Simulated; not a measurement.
# Calculations on C2H3BF2Ge

**1. Relaxation**

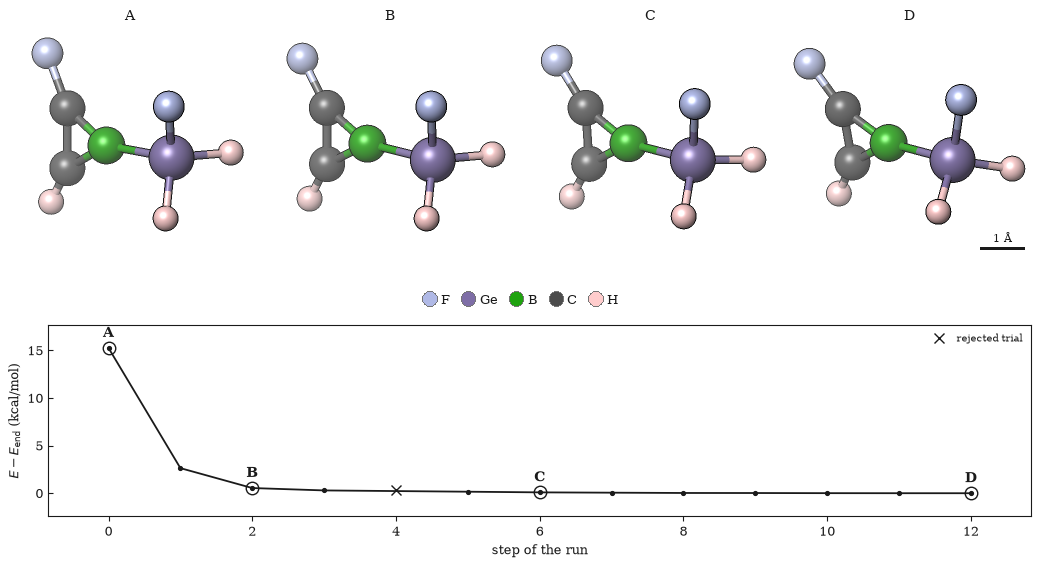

Frames of a relaxation of C$_{2}$H$_{3}$BF$_{2}$Ge, marked on the history of the run. Style: ball-and-stick. Shown from a free direction.

The run was meant to prepare an end point of a later path (hydrogen shift) calculation, from a guessed geometry; whether the relaxed structure still is that end point isn't judged here.

Computed with RKS PBE/def2-SVP.

Input file:
```yaml
crystal:
  periodic: [false, false, false]
  atoms:
    - { symbol: F, position_ang: [-2.2177, -0.8553, 1.4113] }
    - { symbol: Ge, position_ang: [-0.6953, -1.3001, 0.7929] }
    - { symbol: B, position_ang: [0.1033, 0.2341, -0.2419] }
    - { symbol: C, position_ang: [1.1455, 0.7804, -1.2624] }
    - { symbol: C, position_ang: [0.3884, 1.6814, -0.4556] }
    - { symbol: F, position_ang: [0.141, 2.9901, -0.0798] }
    - { symbol: H, position_ang: [0.2528, -1.6754, 1.9876] }
    - { symbol: H, position_ang: [-0.8148, -2.5006, -0.1546] }
    - { symbol: H, position_ang: [1.7852, 0.599, -2.0145] }
basis:
  gaussian: { orbitals: def2-SVP }
hamiltonian:
  xc: pbe
relax:
  f_tol: 0.02
  max_steps: 50
```

Command:
```bash
dft run input.yaml --threads 2 --pin off --max-ram 3072MiB --backend cpu --events-out ev --progress --plain --runs-dir out
```

### Describe the path.

The energy falls by 15.3 kcal/mol in 11 accepted moves (12 points after the start). Largest force component: 5.4 eV/Å at the start, 0.018 eV/Å at the end. The line search rejected the trial step at point 4 of the run, counted from 0. The forces were under the threshold at step 6 (counted from 0), but the run went on from there. F6 moves most after the best rigid fit: 0.51 Å. By element the largest moves are F 0.51 Å, H 0.43 Å, C 0.19 Å, B 0.09 Å, Ge 0.06 Å. Near-neighbour distances that change, for instance: C4–H9 1.004 → 1.100 Å, C4–C5 1.427 → 1.352 Å, F1–Ge2 1.702 → 1.771 Å, C5–F6 1.384 → 1.318 Å. Among the angles between lasting bonds that change: B3–C5–F6 147.7° → 155.5°, C4–C5–F6 147.7° → 140.2°, C5–C4–H9 151.1° → 144.3°. Among other motions, torsion angles change about Ge2–B3 by about 25°. Cost: 25 s on 2 threads of AMD EPYC 7B13 (Zen 3) (shared host), peak memory 0.18 GiB. From step 0 to 2: F6 moves most (0.18 Å), energy −14.7 kcal/mol. From step 2 to 6: F6 moves most (0.16 Å), energy −0.45 kcal/mol. From step 6 to 12: F and H atoms move most (0.24 Å), energy −0.09 kcal/mol.

```tsv
step	E − E(0), kcal/mol	largest force component, eV/Å	note
0	0.00	5.3783	
1	-12.62	1.5364	
2	-14.71	0.5821	
3	-14.96	0.2773	
4	-14.95	0.2468	rejected
5	-15.10	0.0754	
6	-15.17	0.0140	
7	-15.20	0.1644	
8	-15.23	0.0793	
9	-15.24	0.0661	
10	-15.25	0.0264	
11	-15.26	0.0319	
12	-15.26	0.0177
```

**2. Relaxation**

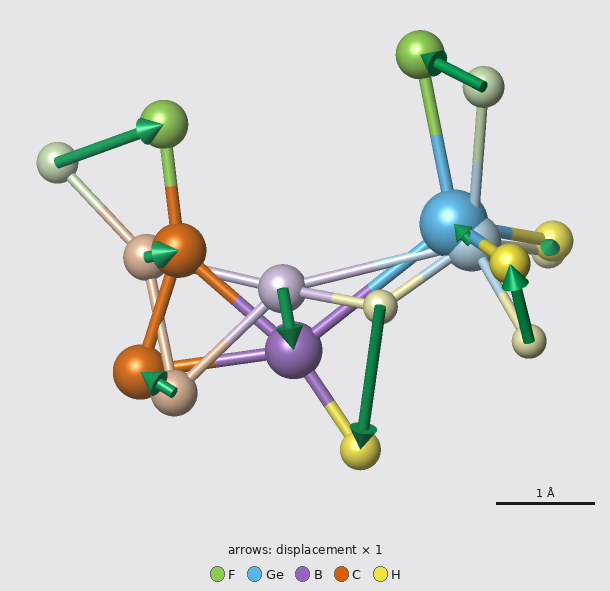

This is a relaxation of C₂H₃BF₂Ge. The starting structure is drawn faded, the final one solid; green arrows show the displacements, at their true length. The two geometries are superimposed by the best rigid fit.

Style: ball-and-stick. Shown at a tilt.

The run was meant to prepare an end point of a later path (hydrogen shift) calculation, from a guessed geometry; whether the relaxed structure still is that end point isn't judged here.

Theory: RKS PBE/def2-SVP.

Input
```yaml
crystal:
  periodic: [false, false, false]
  atoms:
    - { symbol: F, position_ang: [-2.2177, -0.8553, 1.4113] }
    - { symbol: Ge, position_ang: [-0.6953, -1.3001, 0.7929] }
    - { symbol: B, position_ang: [0.1033, 0.2341, -0.2419] }
    - { symbol: C, position_ang: [1.1455, 0.7804, -1.2624] }
    - { symbol: C, position_ang: [0.3884, 1.6814, -0.4556] }
    - { symbol: F, position_ang: [0.141, 2.9901, -0.0798] }
    - { symbol: H, position_ang: [0.2528, -1.6754, 1.9876] }
    - { symbol: H, position_ang: [-0.8148, -2.5006, -0.1546] }
    - { symbol: H, position_ang: [-0.32557, -0.85442, -0.23164] }
basis:
  gaussian: { orbitals: def2-SVP }
hamiltonian:
  xc: pbe
relax:
  f_tol: 0.02
  max_steps: 50
```

Launched with:
```bash
dft run input.yaml --threads 2 --pin off --max-ram 3072MiB --backend cpu --events-out ev --progress --plain --runs-dir out
```

**What happened in the run?**

Over 17 geometry steps the energy falls by 510.2 kJ/mol. The largest force component goes from 14 to 0.017 eV/Å. The largest move after the best rigid fit is that of H9, 1.62 Å. Largest moves by element: H 1.62 Å, F 1.34 Å, B 0.65 Å, C 0.44 Å, Ge 0.26 Å. Near-neighbour distances that change, for instance: Ge2–H9 1.177 → 2.527 Å, Ge2–B3 2.016 → 2.126 Å, C4–C5 1.427 → 1.319 Å, C5–F6 1.384 → 1.299 Å. Bonds break, among them: Ge2–H9 (1.18 → 2.53 Å). Bond angles that change, for instance: Ge2–B3–H9 30.9° → 94.1°, Ge2–B3–C5 152.7° → 101.2°, B3–C5–F6 147.7° → 137.2°. Cost: 36 s on 2 threads of AMD EPYC 7B13 (Zen 3), on a shared host, peak memory 0.18 GiB.

**3. Path**

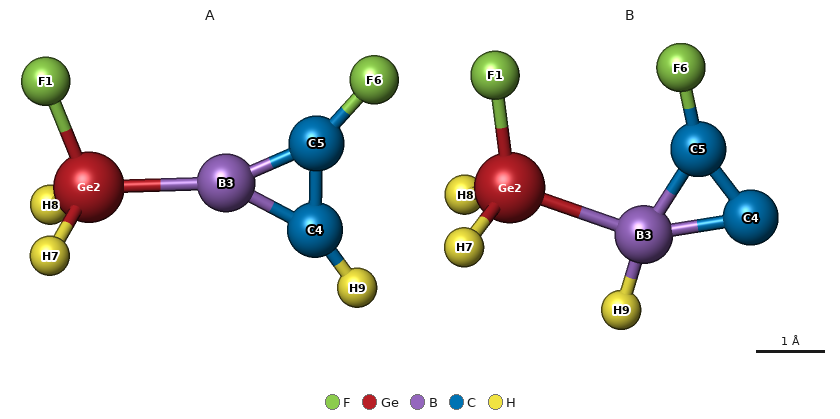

The two relaxed end points of a path for C2H3BF2Ge. A ball-and-stick model, seen at a tilt.

These are results of RKS PBE/def2-SVP, not measurements.

Settings: 5 movable images; climbing image; force threshold 0.03 eV/Å; iteration limit 60.

Start:
```xyz
9

F    -2.0619   -0.8354    1.7275
Ge   -0.6567   -1.3492    0.7803
B     0.1463    0.2706   -0.1661
C     1.1997    0.8445   -1.0856
C     0.2874    1.6916   -0.5588
F    -0.0333    2.9694   -0.5706
H     0.3206   -1.9895    1.8047
H    -1.1924   -2.4238   -0.2058
H     2.0787    0.7755   -1.7426
```

End:
```xyz
9

F    -1.7635   -0.2157    1.3850
Ge   -0.4323   -1.0117    0.5413
B     0.8203    0.2127   -0.6636
C     1.2131    1.6586   -1.2554
C     0.1660    1.6144   -0.4554
F    -0.8390    2.1094    0.2031
H     0.4683   -1.6349    1.6422
H    -1.0811   -2.0637   -0.3987
H     1.5366   -0.7156   -1.0155
```

> What barrier does the band find between them, and by what path?

Forward barrier 2.50 eV, backward barrier 0.25 eV, with image 4 at the top; the reaction energy is +2.25 eV. A hydrogen atom shifts from one atom to another. Breaking: C4–H9 (1.10 → 1.80 at the top → 2.41 Å). Forming: B3–H9 (2.54 → 1.22 at the top → 1.22 Å). The band converged in 17 iterations. The largest component of the band force went from 14 to 0.013 eV/Å. The climbing image converged on the top of the path. Its vibrational analysis gives one imaginary mode (460i cm⁻¹), as a transition state must have.

Energies of the converged images:

```tsv
image	path (Å)	E (eV)
0	0.00	0.000
1	0.54	0.333
2	1.08	1.483
3	1.62	2.092
4	2.16	2.502
5	2.66	2.363
6	3.15	2.255
```

The geometry at the top of the path:

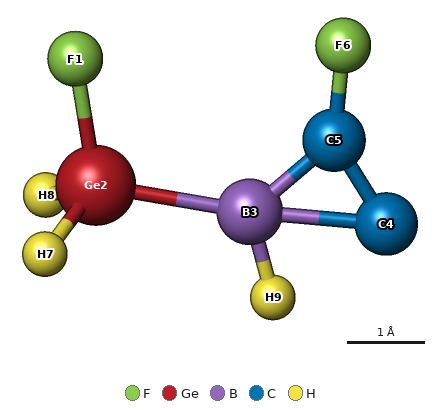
